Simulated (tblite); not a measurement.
**Run report: WSO$_{3}$ (charge −2), geometry relaxation**

System: WSO$_{3}$, charge −2.
Method: GFN1-xTB, R-SCC (tblite 0.8.0).

The geometry comes from this level: GFN2-xTB.

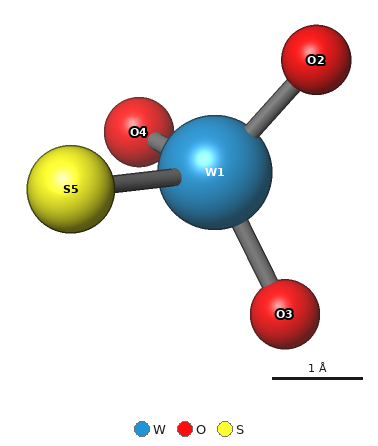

*The input geometry (ball-and-stick view, seen at a tilt; atoms are numbered from 1 in the order of the input). Sticks mark near contacts.*

**Results in brief**

| quantity | value |
| --- | --- |
| outcome | converged |
| total energy | −20.568073 hartree |
| largest force | 0.001 eV/Å |
| hardware | 1 thread of Intel Xeon @ 2.50GHz (Skylake/Cascade Lake), 64 GiB of memory available, shared host |
| wall time | 0.8 s |
| peak memory | 0.092 GiB |

**The input (xtb_job.py)**
```python
# GFN1-xTB geometry optimisation with ASE
import json
import numpy as np
from ase.io import read
from tblite.ase import TBLite
from ase.units import Hartree
from ase.units import Debye
from ase.optimize import BFGSLineSearch

mol = read("input.xyz")
start = mol.get_positions()

mol.calc = TBLite(
    method="GFN1-xTB",
    charge=-2,
    multiplicity=1,
    accuracy=0.1,
    verbosity=0,
)
opt = BFGSLineSearch(mol, trajectory="opt.traj", logfile="-")
done = opt.run(fmax=0.005, steps=500)
print("converged:", done, "after", opt.nsteps, "steps")
print(f"Potential energy: {mol.get_potential_energy() / Hartree:.6f} Eh")
print(f"Dipole: {np.linalg.norm(mol.get_dipole_moment()) / Debye:.4f} D")
print("Charges:", np.round(mol.get_charges(), 4))
print("Final positions (angstrom):")
for a in mol:
    print(f"{a.symbol:<2} {a.x:12.6f} {a.y:12.6f} {a.z:12.6f}")
print(f"largest displacement {np.linalg.norm(mol.positions - start, axis=1).max():.4f} angstrom")
json.dump(dict(energy=mol.get_potential_energy(), forces=mol.get_forces().tolist(), dipole=mol.get_dipole_moment().tolist(), charges=mol.get_charges().tolist(),
               symbols=mol.get_chemical_symbols(), start=start.tolist(), final=mol.positions.tolist(), success=bool(done)), open("results.json", "w"))
```

**File input.xyz**
```
5

W      0.072990     0.124180     0.052490
O      0.044460     0.037330     1.813590
O      1.716170     0.063350    -0.584820
O     -0.817560     1.520970    -0.552580
S     -1.016050    -1.745830    -0.728690
```

Launched with:
```bash
python xtb_job.py
```

**What the program printed**
```
Step[ FC]     Time          Energy          fmax
BFGSLineSearch:    0[  0] 17:43:23     -559.592367       1.7629
BFGSLineSearch:    1[  2] 17:43:23     -559.671567       0.4770
BFGSLineSearch:    2[  4] 17:43:23     -559.680240       0.3181
BFGSLineSearch:    3[  5] 17:43:23     -559.685392       0.1350
BFGSLineSearch:    4[  7] 17:43:23     -559.685630       0.0671
BFGSLineSearch:    5[  8] 17:43:23     -559.685769       0.0189
BFGSLineSearch:    6[ 10] 17:43:23     -559.685775       0.0145
BFGSLineSearch:    7[ 12] 17:43:23     -559.685778       0.0007
converged: True after 7 steps
Potential energy: -20.568073 Eh
Dipole: 1.5783 D
Charges: [ 1.4221 -0.8443 -0.8443 -0.8443 -0.8892]
Final positions (angstrom):
W      0.046570     0.080053     0.033387
O      0.056009     0.057521     1.785752
O      1.694162     0.083799    -0.563933
O     -0.788058     1.513466    -0.532356
S     -1.008672    -1.734839    -0.722859
largest displacement 0.0549 angstrom
```

**Trajectory as extended XYZ (Å, eV, eV/Å), 8 frames, from step=0 to step=7**
```
5
Properties=species:S:1:pos:R:3:forces:R:3 step=0 energy=-559.59237
W     0.0730    0.1242    0.0525   -0.8435  -1.4235  -0.6082
O     0.0445    0.0373    1.8136    0.1314   0.2338  -0.5049
O     1.7162    0.0634   -0.5848   -0.4312   0.2284   0.3029
O    -0.8176    1.5210   -0.5526    0.4265  -0.2610   0.2936
S    -1.0160   -1.7458   -0.7287    0.7169   1.2223   0.5167
5
Properties=species:S:1:pos:R:3:forces:R:3 step=1 energy=-559.67157
W     0.0552    0.0942    0.0397    0.0241   0.0257   0.0203
O     0.0472    0.0423    1.8030    0.0619   0.1145  -0.4589
O     1.7071    0.0682   -0.5784   -0.4053   0.1102   0.2176
O    -0.8086    1.5155   -0.5464    0.2979  -0.2804   0.2034
S    -1.0010   -1.7201   -0.7178    0.0215   0.0299   0.0176
5
Properties=species:S:1:pos:R:3:forces:R:3 step=2 energy=-559.68024
W     0.0557    0.0947    0.0401   -0.1620  -0.2452  -0.1216
O     0.0488    0.0451    1.7916    0.0561   0.0934   0.0122
O     1.6970    0.0709   -0.5730    0.0268   0.0959   0.0522
O    -0.8012    1.5085   -0.5413    0.0797   0.0648   0.0556
S    -1.0004   -1.7192   -0.7173   -0.0007  -0.0089   0.0016
5
Properties=species:S:1:pos:R:3:forces:R:3 step=3 energy=-559.68539
W     0.0470    0.0826    0.0334    0.0803  -0.0575   0.0920
O     0.0548    0.0552    1.7873    0.0057   0.0176  -0.0604
O     1.6948    0.0813   -0.5655   -0.0229   0.0181   0.0140
O    -0.7902    1.5114   -0.5337   -0.0278   0.0800  -0.0202
S    -1.0065   -1.7306   -0.7215   -0.0354  -0.0582  -0.0253
5
Properties=species:S:1:pos:R:3:forces:R:3 step=4 energy=-559.68563
W     0.0474    0.0809    0.0341    0.0029   0.0482  -0.0050
O     0.0552    0.0560    1.7863    0.0052   0.0079   0.0077
O     1.6944    0.0820   -0.5650    0.0031   0.0095   0.0051
O    -0.7899    1.5126   -0.5336    0.0193  -0.0095   0.0130
S    -1.0070   -1.7316   -0.7218   -0.0305  -0.0561  -0.0207
5
Properties=species:S:1:pos:R:3:forces:R:3 step=5 energy=-559.68577
W     0.0465    0.0800    0.0334   -0.0024  -0.0147  -0.0045
O     0.0562    0.0579    1.7857   -0.0017  -0.0018  -0.0004
O     1.6942    0.0841   -0.5637   -0.0029  -0.0010  -0.0005
O    -0.7878    1.5135   -0.5322   -0.0022   0.0026  -0.0017
S    -1.0091   -1.7355   -0.7232    0.0091   0.0149   0.0071
5
Properties=species:S:1:pos:R:3:forces:R:3 step=6 energy=-559.68578
W     0.0466    0.0800    0.0333   -0.0112  -0.0034   0.0086
O     0.0561    0.0576    1.7858   -0.0006  -0.0009  -0.0073
O     1.6941    0.0839   -0.5638    0.0073  -0.0004  -0.0037
O    -0.7880    1.5135   -0.5323    0.0008  -0.0005  -0.0003
S    -1.0088   -1.7351   -0.7230    0.0037   0.0051   0.0026
5
Properties=species:S:1:pos:R:3:forces:R:3 step=7 energy=-559.68578
W     0.0466    0.0800    0.0334    0.0001   0.0004   0.0000
O     0.0560    0.0575    1.7857   -0.0005  -0.0004  -0.0001
O     1.6942    0.0838   -0.5639   -0.0002   0.0001  -0.0003
O    -0.7881    1.5135   -0.5324    0.0004   0.0004   0.0001
S    -1.0087   -1.7348   -0.7229    0.0001  -0.0006   0.0004
```

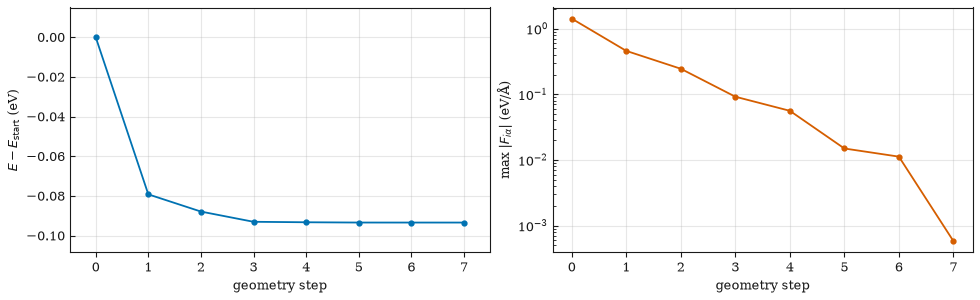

*Progress of the relaxation, step by step (steps are counted from 0).*

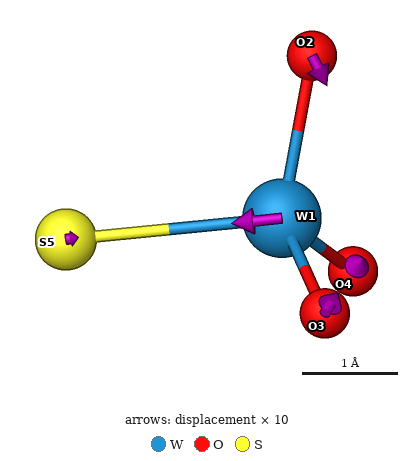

*The starting structure with the displacements as pink arrows, magnified 10 times (ball-and-stick view, seen at a tilt). The two geometries are laid on each other by the best rigid fit.*

Over 7 geometry steps the energy falls by 0.093 eV. Largest force component: 1.4 eV/Å at the start, 0.00058 eV/Å at the end. W1 moves most after the best rigid fit: 0.055 Å. Largest moves by element: W 0.055 Å, O 0.037 Å, S 0.014 Å. Distances before and after: W1–S5 2.301 → 2.231 Å, W1–O2 1.763 → 1.753 Å. Among the angles that change: O2–W1–S5 106.9° → 109.3°, O2–W1–O3 112.0° → 109.6°. (Atoms are counted from 1 in the order of the input.)

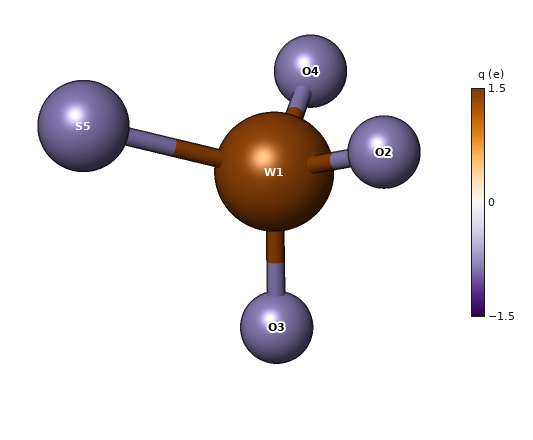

*Mulliken charges, as the colour of each atom (ball-and-stick view, seen at a tilt; atoms are numbered from 1 in the order of the input).*

By element: W +1.42, O −0.84 and S −0.89 e.
